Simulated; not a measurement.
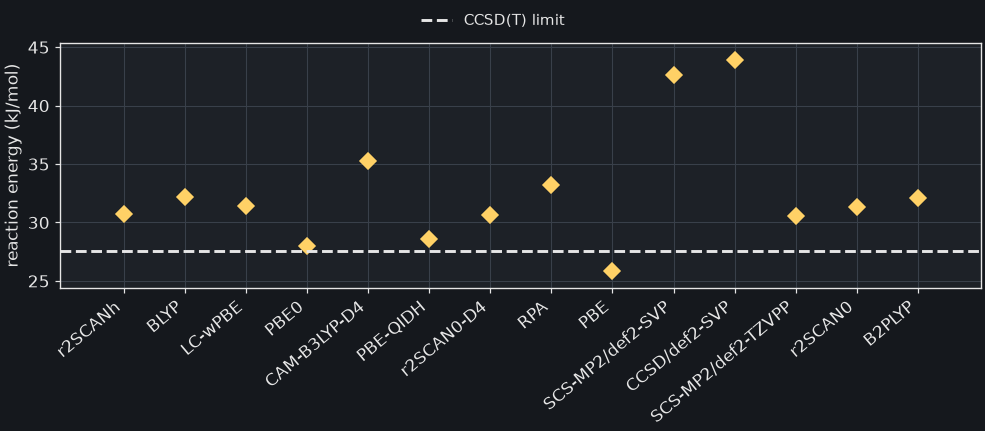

Electronic reaction energy of BSiNH₆O₂ (NB(O)O[SiH3]) + HCl (Cl) → BSiNH₅OCl (NB(Cl)O[SiH3]) + H₂O (O) (SMILES in brackets) at several levels (functionals in def2-TZVPP unless a basis is named), isolated molecules at PBE0-D4 triple-zeta geometries, minima by their frequencies, no zero-point or thermal terms. The line is frozen-core CCSD(T) at the basis limit (MP2 extrapolated from triple and quadruple zeta, plus CCSD(T) less MP2 in a smaller set). PBE-QIDH, RPA and B2PLYP hold a correlation term that converges slowly with the basis, so part of the distance to the limit is basis error. No dispersion term is added to r2SCANh, BLYP, LC-wPBE, PBE0, PBE-QIDH, PBE, r2SCAN0 and B2PLYP. The distance of SCS-MP2/def2-SVP, CCSD/def2-SVP and SCS-MP2/def2-TZVPP to the limit includes basis error. The limit lies 4.5 kJ/mol from CCSD(T)/def2-TZVPP, so the line itself is uncertain by a part of that.

Which level comes closest to the line (CCSD(T) limit), and which misses most?

Answer. Closest PBE0 (28.0 kJ/mol), against 27.5 kJ/mol; farthest CCSD/def2-SVP (43.9 kJ/mol).

Give the values.

Answer.
| level | kJ/mol | less CCSD(T) limit |
| --- | --- | --- |
| r2SCANh | 30.7 | 3.2 |
| BLYP | 32.2 | 4.6 |
| LC-wPBE | 31.4 | 3.9 |
| PBE0 | 28.0 | 0.5 |
| CAM-B3LYP-D4 | 35.2 | 7.7 |
| PBE-QIDH | 28.6 | 1.1 |
| r2SCAN0-D4 | 30.7 | 3.1 |
| RPA | 33.2 | 5.7 |
| PBE | 25.8 | −1.7 |
| SCS-MP2/def2-SVP | 42.6 | 15.1 |
| CCSD/def2-SVP | 43.9 | 16.4 |
| SCS-MP2/def2-TZVPP | 30.5 | 3.0 |
| r2SCAN0 | 31.3 | 3.8 |
| B2PLYP | 32.1 | 4.5 |
| CCSD(T) limit | 27.5 | 0.0 |

Note: one conformer of each flexible molecule.
